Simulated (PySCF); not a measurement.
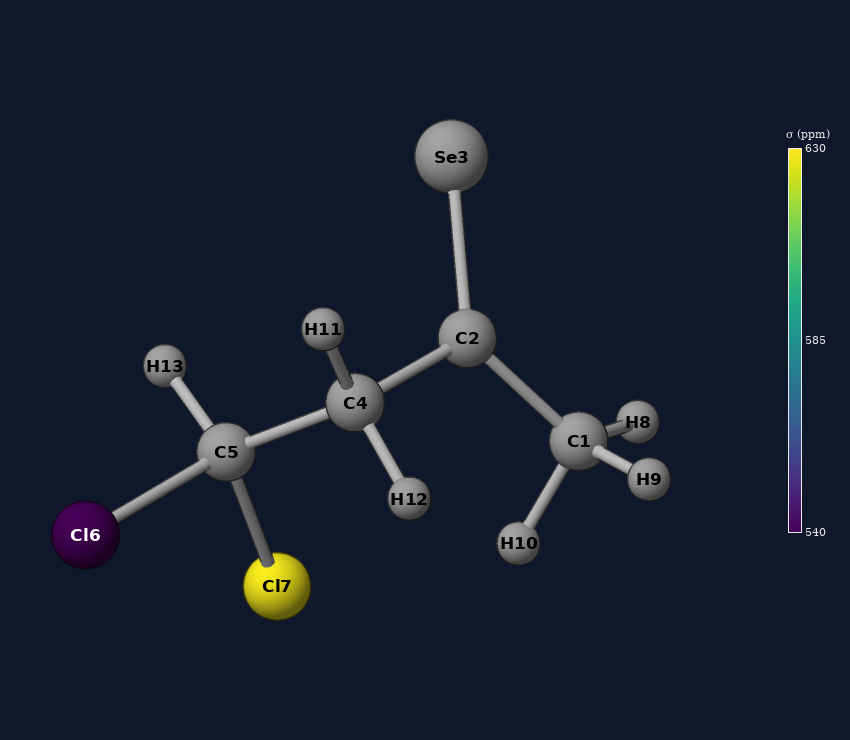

Atoms are coloured by their isotropic NMR shieldings (Cl only, the others grey). Geometry: a frame of a GFN2-xTB molecular-dynamics simulation, not a minimum. Level of theory: GIAO PBE0/pcSseg-1 NMR shielding, non-relativistic, gas phase (PySCF 2.14.0).

Give the isotropic NMR shieldings of the Cl atoms atom by atom.

```csv
atom,σ (ppm)
Cl6,540.5
Cl7,628.2
```

Run time: the PBE0/pcSseg-1 NMR shielding run behind this (13 atoms in its input) needed 66 s (wall time) on one thread (processor not recorded).
